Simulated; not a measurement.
## Zr: single-point calculation

The run: single-point calculation of Zr (2 atoms in the cell). Method and program: DFT, PBE, PAW with the program's default frozen-core files, scalar-relativistic, no spin polarisation.

Its volume is 0.41 times that of the source entry. It belongs to a series of runs on one base structure; here: volume scaled by 0.413, to set the pressure. Figures and captions count atoms from 1; the log counts them from 0 in places.

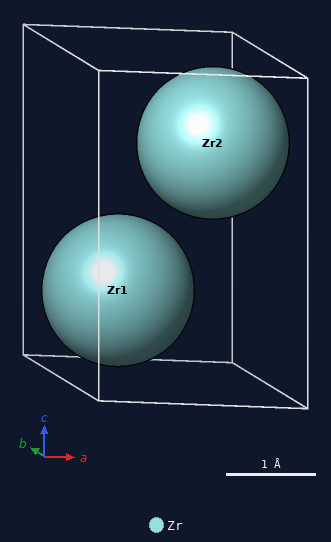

Figure 1. The input geometry (spheres-only view of the cell of the calculation, seen slightly off an axis; atoms are numbered from 1 in the order of the input).

## Input file
```yaml
crystal:
  lattice:
    - [2.405617148, 0.0, 0.0]
    - [-1.202808574, 2.083325562, 0.0]
    - [0.0, 0.0, 3.8565262591]
  atoms:
    - { symbol: Zr, position: [0.3333333333, 0.6666666667, 0.25] }
    - { symbol: Zr, position: [0.6666666667, 0.3333333333, 0.75] }
kpoints:
  mp_grid: { grid: [18, 18, 10] }
scf:
  occupations: { method: fermi_dirac, width: 0.1 }
hamiltonian:
  xc: pbe
  pseudopotentials: { kind: paw }
output:
  forces: true
  stress: true
  eigenvalues: true
  write_density: true
  write_potential: true
  elf: true
  volumetric_format: npy
```

Run as:
```bash
dft run input.yaml --threads 1 --pin off --max-ram 3584MiB --backend cpu --events-out ev --progress --plain --runs-dir out
```

## Output
```
Engine: dft, x86_64-unknown-linux-gnu
Pseudopotentials: kind: paw
Pseudopotential: Zr, paw, valence charge 12, recommended cutoff 420 eV (normal), Zr.paw
Functional definition: PBE
  parameter kappa = 0.804
  parameter beta = 0.06672455060314922
  exchange = pbe_x(kappa = kappa, mu = beta*pi^2/3)
  correlation = pbe_c(beta = beta)
Crystal: 2 atoms, lattice volume = 19.328 Å³
Basis set: ecut = 420 eV, 379 PW (Γ), exchange–correlation on 36×36×54 points (8 copies of the dense FFT grid, shifted against one another)
Bands: 16, of which v1, the nominal top of the filled ones, is band 12 counted from 1 (11 counted from 0)
Symmetry: 24 space group operations
Space group: P63/mmc (ITA 194), of the structure as read, at distance tolerance 2.7e-5 Å
k-points: 222 of 3240
Non-local potential: Zr, projectors of the file, l = 0: 3, l = 1: 2, l = 2: 2, l = 3: 2
PAW form: soft (Blöchl's): semilocal exchange-correlation on the pseudo side does not see the compensation charge
PAW one-centre angular grid: Zr, 590 points (default); XC on 64 Gauss nodes
Initial density: superposition of atomic densities (neutral atoms: chi_scale 0, normalization atom), corrected by the library's trained network
Initial wavefunctions: pseudopotential atomic-orbital guess
Functional: x = pbe(κ = 0.804, μ = 0.2195149727645171), c = pbe(β = 0.06672455060314922)
SCF iter   1: F=—  HF=-8354.382144 eV  |F-HF|=—  |Δ(HF+E_count)|=         —  Δρ=1.76e-1  dr2=4.42e0  ethr=1.77e-3  ⟨swp⟩=5.2  Hψ=19432  notcnv=0
preconditioner: auto → none  [metal: Δε(μ)=0.015 eV  Ē_g=20.946 eV  σ=0.100 eV  W_gap=0.04  n_scr=2 (ndim 8)  ℏωp=37.8 eV  f_vac=0.000  D(μ)=0.92/eV (n_scr^D=2)  sad-step TF]
SCF iter   2: F=—  HF=-8353.046269 eV  |F-HF|=—  |Δ(HF+E_count)|=    1.34e0  Δρ=9.79e-2  dr2=1.36e0  ethr=1.77e-3  ⟨swp⟩=2.4  Hψ=8901  notcnv=0
SCF iter   3: F=—  HF=-8352.495350 eV  |F-HF|=—  |Δ(HF+E_count)|=   5.51e-1  Δρ=8.05e-3  dr2=3.48e-3  ethr=1.77e-3  ⟨swp⟩=3.0  Hψ=7802  notcnv=0
SCF iter   4: F=—  HF=-8352.497688 eV  |F-HF|=—  |Δ(HF+E_count)|=   2.34e-3  Δρ=8.38e-4  dr2=1.00e-4  ethr=1.45e-5  ⟨swp⟩=2.5  Hψ=6107  notcnv=0
SCF iter   5: F=—  HF=-8352.497647 eV  |F-HF|=—  |Δ(HF+E_count)|=   4.03e-5  Δρ=1.15e-4  dr2=1.50e-6  ethr=4.17e-7  ⟨swp⟩=2.8  Hψ=6464  notcnv=0
SCF iter   6: F=—  HF=-8352.497647 eV  |F-HF|=—  |Δ(HF+E_count)|=   4.49e-7  Δρ=1.24e-5  dr2=1.69e-8  ethr=4.17e-10  ⟨swp⟩=9.9  Hψ=26955  notcnv=0
SCF iter   7: F=-8352.497647 eV  HF=-8352.497647 eV  |F-HF|=5.82e-11  |Δ(HF+E_count)|=   4.76e-9  Δρ=2.04e-6  dr2=3.59e-10  ethr=7.06e-11  ⟨swp⟩=5.1  Hψ=19871  notcnv=0
SCF 1 converged in 7 iterations: F = -8352.497647 eV  dr2 = 3.59e-10
  greatest PAW one-centre occupation: 0.997 electrons in one spin orbital (limit 2), on the Zr atom at site 1 (counted from 0), in its partial waves of l = 0
```

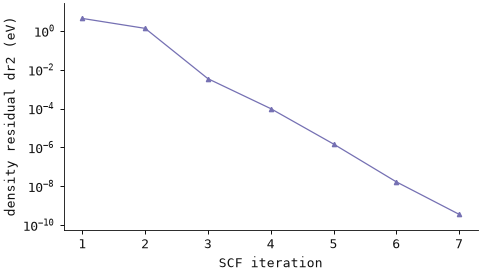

Figure 2. Convergence of the self-consistent field: density residual dr2 against the SCF iteration. The residual falls at every step.

```
SCF converged after 7 iterations
Free energy (F): -8352.497647 eV
Harris-Foulkes:  -8352.497647 eV  (|F-HF|=5.82e-11)
Internal energy: -8352.466710 eV  (E = F + TS)
E sigma→0 (E₀):  -8352.482178 eV
Entropy (-TS):   -0.030937 eV (-15.469 meV/atom)
Fermi energy:    35.293522 eV
--- Per-component energies (eV) ---
  E_band       = 302.746449
  E_kinetic    = 751.810282
  E_local      = -368.214805  (includes V_loc(G=0)·N_el)
  E_nonlocal   = 174.067377
  E_hartree    = 164.908777
  E_xc         = -347.385456
  E_vxc        = -414.867170  (∫ρ·V_xc dr)
  E_paw        = -5916.208960  (= ΣΔE_a)
  E_vpaw       = -169.866805  (= ΣTr[D̂ρ^β])
  E_aug_tail   = 0.000053  (compensation charges beyond the density's cutoff)
  E_ewald      = -2811.443977
  E_smearing   = -0.030937  (= −TS)
  E_closure    = 0.000000  (closes the sum)
  Σ components = -8352.497647   (vs F -8352.497647, Δ=0.00e0)
--- Forces (eV/Å), atoms counted from 1 ---
  atom   1  Zr    -0.00000000     0.00000000    -0.00000000
  atom   2  Zr     0.00000000    -0.00000000     0.00000000
  max |Σ_I F_I| component: 1.85e-17 eV/Å
--- Stress (GPa, compression-positive) ---
      335.812417      -0.000000       0.000000
       -0.000000     335.812417       0.000000
        0.000000       0.000000     372.624496
  P = ⅓ Tr σ = 348.0831 GPa (3480.831 kbar)
--- Band table (eV; the first three rows and the last of 222) ---
  k-point 0: bands = ["-15.9040", "-12.8392", "3.0681", "11.0981", "11.0981", "12.3498", "12.3498", "12.6355", "29.3951", "32.7976", "35.0835", "35.0835", "35.4761", "37.1364", "37.1364", "38.7210"]
  k-point 1: bands = ["-15.8457", "-12.9403", "3.2868", "11.1271", "11.1271", "12.3175", "12.3175", "12.3439", "29.4906", "32.9880", "34.9645", "34.9645", "35.4248", "36.9352", "36.9352", "39.0876"]
  k-point 2: bands = ["-15.6734", "-13.2222", "3.9172", "11.2119", "11.2119", "11.5327", "12.2243", "12.2243", "29.7743", "33.2732", "34.7457", "34.7457", "35.5152", "36.4399", "36.4399", "40.0350"]
  k-point 221: bands = ["-12.2427", "-12.2427", "4.6832", "4.6832", "6.3237", "6.3237", "10.9935", "10.9935", "31.0417", "31.0417", "32.8409", "32.8409", "37.9791", "37.9791", "38.6750", "38.6750"]
```

## File rho_z.tsv
```
# z_ang	rho[e/angstrom^3]
# format = dft-planar-average/11
# lattice	2.405617148	0.000000000	0.000000000
# lattice	-1.202808574	2.083325562	0.000000000
# lattice	0.000000000	0.000000000	3.856526259
# sites	2
# site	40	0.000000000	1.388883708	0.964131565
# site	40	1.202808574	0.694441854	2.892394694
0.000000	6.158756e-1
0.142834	6.845366e-1
0.285669	8.813417e-1
0.428503	1.166576e0
0.571337	1.457654e0
0.714172	1.667829e0
0.857006	1.768471e0
0.999840	1.785607e0
1.142674	1.730797e0
1.285509	1.576446e0
1.428343	1.317563e0
1.571177	1.017190e0
1.714012	7.684069e-1
1.856846	6.331565e-1
1.999680	6.331565e-1
2.142515	7.684069e-1
2.285349	1.017190e0
2.428183	1.317563e0
2.571018	1.576446e0
2.713852	1.730797e0
2.856686	1.785607e0
2.999520	1.768471e0
3.142355	1.667829e0
3.285189	1.457654e0
3.428023	1.166576e0
3.570858	8.813417e-1
3.713692	6.845366e-1
```

## File v_z.tsv
```
# z_ang	v_es[eV]	v_tot[eV]
# format = dft-planar-average/11
# xc	pbe
# density_cutoff_ev	1680
# datasets	Zr=:simpson_from_first_knot:soft
# lattice	2.405617148	0.000000000	0.000000000
# lattice	-1.202808574	2.083325562	0.000000000
# lattice	0.000000000	0.000000000	3.856526259
# sites	2
# site	40	0.000000000	1.388883708	0.964131565
# site	40	1.202808574	0.694441854	2.892394694
0.000000	2.444237e1	1.119314e1
0.142834	2.328820e1	9.676727e0
0.285669	1.993513e1	5.445935e0
0.428503	1.515888e1	-4.306088e-1
0.571337	1.017636e1	-6.469477e0
0.714172	6.046304e0	-1.138735e1
0.857006	3.508922e0	-1.435687e1
0.999840	2.976800e0	-1.497087e1
1.142674	4.546707e0	-1.314923e1
1.285509	7.949477e0	-9.131675e0
1.428343	1.262133e1	-3.519378e0
1.571177	1.764866e1	2.621764e0
1.714012	2.185850e1	7.851584e0
1.856846	2.415443e1	1.080988e1
1.999680	2.415443e1	1.080988e1
2.142515	2.185850e1	7.851584e0
2.285349	1.764866e1	2.621764e0
2.428183	1.262133e1	-3.519378e0
2.571018	7.949477e0	-9.131675e0
2.713852	4.546707e0	-1.314923e1
2.856686	2.976800e0	-1.497087e1
2.999520	3.508922e0	-1.435687e1
3.142355	6.046304e0	-1.138735e1
3.285189	1.017636e1	-6.469477e0
3.428023	1.515888e1	-4.306088e-1
3.570858	1.993513e1	5.445935e0
3.713692	2.328820e1	9.676727e0
```

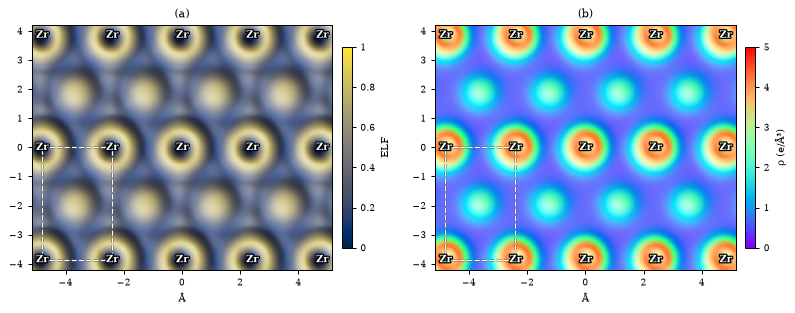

Figure 3. (a) ELF; (b) valence pseudo-density on the (010) plane of the conventional cell. Zr–Zr (2.41 Å): ρ is about 0.6 e/Å³ halfway; the ELF is about 0.15 at the midpoint; no localised pair between them. Away from the nuclei the density in this plane falls to 0.47 e/Å³ at its lowest. The strong features right at Zr lie inside the PAW spheres (semicore, d or f shells) and say nothing about bonding. In a PAW calculation such maps are meaningful between the atoms, not at the nuclei.

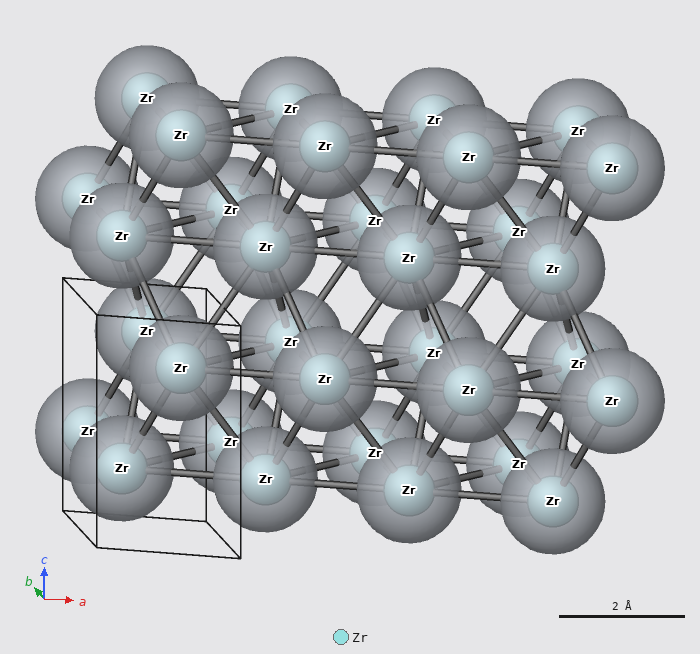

Figure 4. Isosurface of the valence charge density (pseudo) at 1.5 e/Å³ (grey), seen slightly off an axis. Sticks mark near contacts. The outline is the cell set on symmetry axes. At this value the density breaks into separate islands; it holds about 60 % of the electrons treated as valence (semicore included). It is pinched off along the Zr–Zr (2.38 Å) contacts. On the grid the lowest density along these lines, outside the cores, is 0.64 e/Å³ (Zr–Zr, 2.38 Å).

## Key numbers

```tsv
quantity	value
outcome	converged
space group (tolerance 0.01 Å)	P6₃/mmc (194)
electrons treated	24
free energy	−8352.4976 eV
Fermi energy	35.294 eV
pressure	348.08 GPa
largest force (length of the vector)	under 0.001 eV/Å
hardware	1 thread of Intel Xeon (Sapphire Rapids), 64 GiB of memory available, shared host
wall time	5.8 s
peak memory	0.39 GiB
```

The cell is under a pressure of 348 GPa at this level, so it is not at its equilibrium volume.
